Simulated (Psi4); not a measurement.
## PN: polarizability calculation

PN (phosphorous nitride), SMILES N#P, computed with B3LYP/cc-pVQZ, RKS (Psi4 1.11).

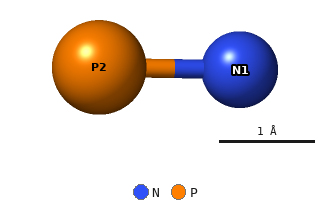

*The structure as given in the input (ball-and-stick view, seen on its broad side; atoms are numbered from 1 in the order of the input).*

Bond lengths as drawn: N–P 1.49 Å.

### Input (run.py)
```python
import psi4

psi4.set_memory(1600000000)
psi4.set_num_threads(1)
psi4.set_output_file('np.out', False)

geom = psi4.geometry("""
N      0.000000     0.000000     0.000000
P      0.000000     0.000000     1.490866
symmetry c1
""")

psi4.set_options(dict(basis='cc-pVQZ', puream=True, scf_type='pk', dft_radial_points=99, dft_spherical_points=590))

E = psi4.properties("b3lyp", properties=['dipole_polarizabilities'], molecule=geom)
print(f'total energy {E:.8f} hartree = {E * 27.211386:.5f} eV')
```

Launch command:
```bash
python run.py
```

### Log
```
Psi4 1.11 release

   => Loading Basis Set <=

    Name: CC-PVQZ
    Role: ORBITAL
    Keyword: BASIS

         ---------------------------------------------------------
                                   SCF
                              RKS Reference
                        1 Threads,   1525 MiB Core
         ---------------------------------------------------------

  ==> Geometry <==

    Molecular point group: c1
    Full point group: C_inf_v

    Geometry (in Angstrom), charge = 0, multiplicity = 1:

       Center              X                  Y                   Z               Mass
    ------------   -----------------  -----------------  -----------------  -----------------
         N            0.000000000000     0.000000000000    -1.026700247492    14.003074004430
         P            0.000000000000     0.000000000000     0.464165752508    30.973761998420

  Running in c1 symmetry.

  Rotational constants: A = ************  B =      0.78649  C =      0.78649 [cm^-1]
  Rotational constants: A = ************  B =  23578.24836  C =  23578.24836 [MHz]
  Nuclear repulsion =   37.269350243650337

  Charge       = 0
  Multiplicity = 1
  Electrons    = 22
  Nalpha       = 11
  Nbeta        = 11

  ==> Algorithm <==

  SCF Algorithm Type is PK.
  DIIS enabled.
  MOM disabled.
  Fractional occupation disabled.
  Guess Type is SAD.
  Energy threshold   = 1.00e-06
  Density threshold  = 1.00e-06
  Integral threshold = 1.00e-12

  ==> Primary Basis <==

  Basis Set: CC-PVQZ
    Blend: CC-PVQZ
    Number of shells: 32
    Number of basis functions: 114
    Number of Cartesian functions: 144
    Spherical Harmonics?: true
    Max angular momentum: 4

  ==> DFT Potential <==

   => LibXC <=

    Version 7.1.2

   => Composite Functional: B3LYP <=

    B3LYP Hyb-GGA Exchange-Correlation Functional

    Deriv               =              1
    GGA                 =           TRUE
    Meta                =          FALSE

    Exchange Hybrid     =           TRUE
    MP2 Hybrid          =          FALSE

   => Exchange Functionals <=

    0.0800   Slater exchange
    0.7200         Becke 88

   => Exact (HF) Exchange <=

    0.2000               HF

   => Correlation Functionals <=

    0.1900   Vosko, Wilk & Nusair (VWN5_RPA)
    0.8100   Lee, Yang & Parr

   => LibXC Density Thresholds  <==

    XC_HYB_GGA_XC_B3LYP:  1.00E-15

   => Molecular Quadrature <=

    Radial Scheme          =       TREUTLER
    Pruning Scheme         =           NONE
    Nuclear Scheme         =       TREUTLER

    Blocking Scheme        =         OCTREE
    BS radius alpha        =              1
    Pruning alpha          =              1
    Radial Points          =             99
    Spherical Points       =            590
    Total Points           =         111485
    Total Blocks           =            917
    Max Points             =            256
    Max Functions          =            114
    Weights Tolerance      =       1.00E-15

  ==> Integral Setup <==

  Using in-core PK algorithm.
   Calculation information:
      Number of atoms:                   2
      Number of AO shells:              32
      Number of primitives:            100
      Number of atomic orbitals:       144
      Number of basis functions:       114

      Integral cutoff                 1.00e-12
      Number of threads:                 1

  Performing in-core PK
  Using 42974580 doubles for integral storage.
  We computed 139649 shell quartets total.
  Whereas there are 139656 unique shell quartets.

  ==> DiskJK: Disk-Based J/K Matrices <==

    J tasked:                  Yes
    K tasked:                  Yes
    wK tasked:                  No
    Memory [MiB]:             1029
    Schwarz Cutoff:          1E-12

  Cached 33.4% of DFT collocation blocks in 0.110 [GiB].

  Minimum eigenvalue in the overlap matrix is 2.5141287745E-04.
  Reciprocal condition number of the overlap matrix is 5.0826722414E-05.
    Using symmetric orthogonalization.

  ==> Pre-Iterations <==

  SCF Guess: Superposition of Atomic Densities via on-the-fly atomic UHF (no occupation information).

   -------------------------
    Irrep   Nso     Nmo
   -------------------------
     A        114     114
   -------------------------
    Total     114     114
   -------------------------

  ==> Iterations <==

                        Total Energy        Delta E     RMS |[F,P]|

   @RKS iter SAD:  -395.63675769781872   -3.95637e+02   0.00000e+00
   @RKS iter   1:  -395.68775315947943   -5.09955e-02   8.52308e-03 DIIS/ADIIS
   @RKS iter   2:  -392.62133462594375    3.06642e+00   1.81624e-02 DIIS/ADIIS
   @RKS iter   3:  -396.11144721372648   -3.49011e+00   1.32506e-03 DIIS/ADIIS
   @RKS iter   4:  -396.12019036211916   -8.74315e-03   8.54524e-04 DIIS/ADIIS
   @RKS iter   5:  -396.12479756156574   -4.60720e-03   2.97832e-04 DIIS/ADIIS
   @RKS iter   6:  -396.12528330515960   -4.85744e-04   1.47025e-04 DIIS/ADIIS
   @RKS iter   7:  -396.12542081758312   -1.37512e-04   1.64115e-05 DIIS
   @RKS iter   8:  -396.12542244831440   -1.63073e-06   9.57261e-07 DIIS
   @RKS iter   9:  -396.12542245311647   -4.80208e-09   2.75822e-07 DIIS
  Energy and wave function converged.

  ==> Post-Iterations <==

   Electrons on quadrature grid:
      Ntotal   =   22.0000000249 ; deviation = 2.493e-08

    Orbital Energies [Eh]
    ---------------------

    Doubly Occupied:

       1A    -77.144339     2A    -14.350967     3A     -6.605323
       4A     -4.768134     5A     -4.768134     6A     -4.762913
       7A     -0.855119     8A     -0.499748     9A     -0.339200
      10A     -0.339200    11A     -0.331834

    Virtual:

      12A     -0.095766    13A     -0.095766    14A      0.029213
      15A      0.126094    16A      0.159289    17A      0.159289
      18A      0.194788    19A      0.194788    20A      0.205128
      21A      0.315192    22A      0.315192    23A      0.317469
      24A      0.388798    25A      0.388798    26A      0.529094
      27A      0.668734    28A      0.709795    29A      0.709795
      30A      0.822431    31A      0.822431    32A      0.837564
      33A      0.837564    34A      0.838719    35A      0.838719
      36A      0.913460    37A      0.988201    38A      0.988201
      39A      1.009398    40A      1.041097    41A      1.041097
      42A      1.067703    43A      1.067703    44A      1.160173
      45A      1.314925    46A      1.314925    47A      1.358236
      48A      1.670156    49A      2.053092    50A      2.053092
      51A      2.284779    52A      2.284779    53A      2.290882
      54A      2.290882    55A      2.350833    56A      2.360568
      57A      2.360568    58A      2.422207    59A      2.537632
      60A      2.537632    61A      2.538575    62A      2.538575
      63A      2.555248    64A      2.555248    65A      2.629098
      66A      2.629098    67A      2.648611    68A      2.648611
      69A      2.744065    70A      2.778419    71A      2.778419
      72A      2.910127    73A      2.910127    74A      2.910336
      75A      2.910336    76A      2.919630    77A      3.277286
      78A      3.358640    79A      3.358640    80A      3.399025
      81A      3.399025    82A      3.799809    83A      4.076680
      84A      4.076680    85A      4.184048    86A      5.371044
      87A      5.371044    88A      6.804461    89A      6.804462
      90A      6.868789    91A      6.868789    92A      7.130060
      93A      7.147954    94A      7.147954    95A      7.341114
      96A      7.341114    97A      7.462734    98A      7.831746
      99A      7.831746   100A      8.353877   101A      8.423553
     102A      8.423553   103A      8.688115   104A      8.688116
     105A      8.999966   106A      8.999967   107A      9.079298
     108A      9.079298   109A      9.416871   110A      9.656260
     111A      9.656260   112A     10.099095   113A     14.179445
     114A     29.825955

    Final Occupation by Irrep:
              A
    DOCC [    11 ]
    NA   [    11 ]
    NB   [    11 ]

  @RKS Final Energy:  -396.12542245311647

   => Energetics <=

    Nuclear Repulsion Energy =             37.2693502436503366
    One-Electron Energy =                -619.9674328202912648
    Two-Electron Energy =                 210.8026230003890760
    DFT Exchange-Correlation Energy =     -24.2299628768646471
    Empirical Dispersion Energy =           0.0000000000000000
    VV10 Nonlocal Energy =                  0.0000000000000000
    Total Energy =                       -396.1254224531164709

Computation Completed

Properties will be evaluated at   0.000000,   0.000000,   0.000000 [a0]

Properties computed using the B3LYP density matrix

 Multipole Moments:

 ------------------------------------------------------------------------------------
     Multipole            Electronic (a.u.)      Nuclear  (a.u.)        Total (a.u.)
 ------------------------------------------------------------------------------------

 L = 1.  Multiply by 2.5417464519 to convert [e a0] to [Debye]
 Dipole X            :          0.0000000            0.0000000            0.0000000
 Dipole Y            :          0.0000000            0.0000000            0.0000000
 Dipole Z            :          1.5471673           -0.4240837            1.1230836
 Magnitude           :                                                    1.1230836

 ------------------------------------------------------------------------------------

         ---------------------------------------------------------
                       CPSCF Linear Response Solver
         ---------------------------------------------------------

   ==> Requested Responses <==

    Dipole polarizabilities

   ==> Coupled-Perturbed RKS Solver <==

    Maxiter             =         100
    Convergence         =   1.000E-06
    Number of equations =           3
   -----------------------------------------------------
     Iter   Residual RMS      Max RMS  Remain  Time [s]
   -----------------------------------------------------
    Guess      3.531e+00    4.994e+00       3         2
        1      1.006e+00    1.530e+00       3         3
        2      1.801e-01    3.446e-01       3         5
        3      2.766e-02    6.187e-02       3         7
        4      5.373e-03    1.237e-02       3         8
        5      1.012e-03    2.454e-03       3        10
        6      1.121e-04    2.989e-04       3        12
        7      1.158e-05    3.288e-05       1        13
        8      1.989e-06    4.098e-06       1        14
        9      6.982e-07    2.268e-07       0        15
   -----------------------------------------------------

    Solver has converged.

   ==> Response Properties <==

    => Dipole polarizabilities <=

              X          Y          Z
    ----- ---------- ---------- ----------
      X     21.63304   -0.00000   -0.00000
      Y      0.00000   21.63304    0.00000
      Z     -0.00000   -0.00000   34.83126

	total time  =         24 seconds =       0.40 minutes
```

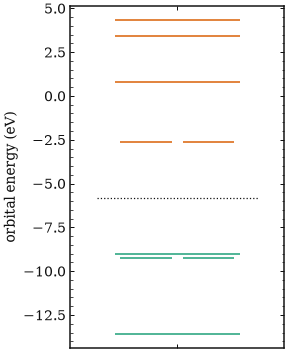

*Orbital energies near the frontier; the dotted line parts filled from empty levels, and levels within 0.02 eV of each other stand side by side.*

Highest filled −9.03 eV, lowest empty −2.61 eV, 6.42 eV apart.

### Key numbers

```tsv
quantity	value
outcome	converged
total energy	−396.125422 hartree
basis functions	114
HOMO	−9.03 eV
LUMO	−2.61 eV
dipole moment	2.85 D
hardware	1 thread of Intel Xeon (Sapphire Rapids), 64 GiB of memory available, shared host
wall time	26 s
peak memory	0.86 GiB
```
